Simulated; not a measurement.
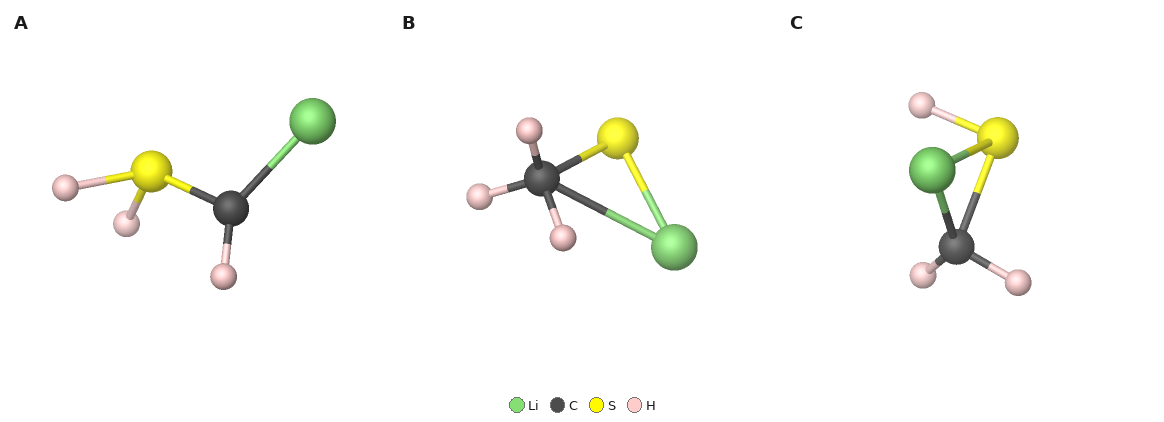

3 stationary structures of one formula. Geometries: PBE-D4/def2-SVP. Electronic energies: PBE-D4/def2-SVP, without zero-point energy. No frequency run is at hand to confirm each as a minimum.

### Which is lowest in energy, and by how much?

B is lowest (Cs); C lies 121.7 kJ/mol above it (C1), A lies 371.7 kJ/mol above it (Cs).

Timing: 3 timed runs behind this (inputs of 6 atoms) needed 17 to 23 s of wall time each, on 2 threads of Arm Neoverse V1. The hosts were shared with other jobs. The program was a development build.
